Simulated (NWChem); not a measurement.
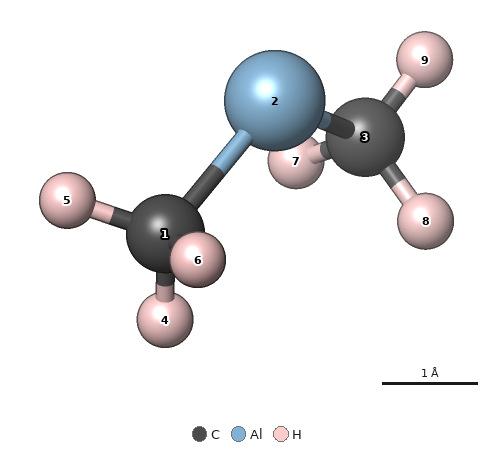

Fig. 1: The structure (ball-and-stick view, seen at a tilt; atoms are numbered from 1 in the order of the input). Sticks mark near contacts. Bond lengths as drawn: Al–C 1.97 Å and C–H 1.09 to 1.10 Å.

Single-point calculation, with input and output: C2H6Al

The run: single-point calculation of C2H6Al, multiplicity 4, SMILES [CH3][Al][CH3]. Method and program: B3LYP/6-31G*, UKS (NWChem 7.3.0).

The geometry is that of the parent species in another charge or spin state. The geometry comes from this level: PBE0-D4/def2-TZVP.

## Input
```python
from ase import Atoms
from ase.calculators.nwchem import NWChem

molecule = Atoms(['C', 'Al', 'C', 'H', 'H', 'H', 'H', 'H', 'H'], positions=[
    [-0.810700, 1.130600, -0.941500],
    [0.731000, 0.705500, 0.211900],
    [0.877300, -1.111400, 0.957800],
    [-1.467800, 0.264500, -1.069000],
    [-0.481900, 1.460900, -1.931900],
    [-1.401500, 1.950000, -0.519700],
    [0.915300, -1.838200, 0.137400],
    [-0.021800, -1.337900, 1.543500],
    [1.748700, -1.270300, 1.594400],
])

calc = NWChem(
    label='c2h6al',
    theory='dft',
    memory='2200 mb',
    basis='6-31G*',
    dft={'xc': 'b3lyp', 'mult': '4', 'grid': 'xfine', 'convergence': 'energy 1e-08', 'iterations': '100', 'mulliken': None},
    task='energy',
)
molecule.calc = calc

print("Total energy (eV):", round(molecule.get_potential_energy(), 6))
```

## File c2h6al.nwi
```
title "c2h6al"

permanent_dir c2h6al

scratch_dir c2h6al

start c2h6al

geometry units angstrom nocenter noautosym noautoz
  C  -8.1069999999999998e-01 1.1306000000000000e+00 -9.4150000000000000e-01
  Al 7.3099999999999998e-01 7.0550000000000002e-01 2.1190000000000001e-01
  C  8.7729999999999997e-01 -1.1113999999999999e+00 9.5779999999999998e-01
  H  -1.4678000000000000e+00 2.6450000000000001e-01 -1.0690000000000000e+00
  H  -4.8190000000000000e-01 1.4609000000000001e+00 -1.9319000000000000e+00
  H  -1.4015000000000000e+00 1.9500000000000000e+00 -5.1970000000000005e-01
  H  9.1530000000000000e-01 -1.8382000000000001e+00 1.3739999999999999e-01
  H  -2.1800000000000000e-02 -1.3379000000000001e+00 1.5435000000000001e+00
  H  1.7486999999999999e+00 -1.2703000000000000e+00 1.5944000000000000e+00
end

memory 2200 mb

basis noprint
   * library 6-31G*
end

dft
  xc b3lyp
  mult 4
  grid xfine
  convergence energy 1e-08
  iterations 100
  mulliken
end

task dft energy
```

Launch command:
```bash
export ASE_NWCHEM_COMMAND="nwchem PREFIX.nwi > PREFIX.nwo"
python run.py
```

## What the program printed
```
Total energy (eV): -8763.507887
```

## Summary

- outcome: converged
- total energy: −322.052977 hartree
- basis functions: 61
- ⟨S²⟩: 3.755
- dipole moment: 3.03 D
- hardware: 1 thread of Intel Xeon (Sapphire Rapids), 32 GiB of memory available, shared host
- wall time: 45 s
- peak memory: 0.14 GiB
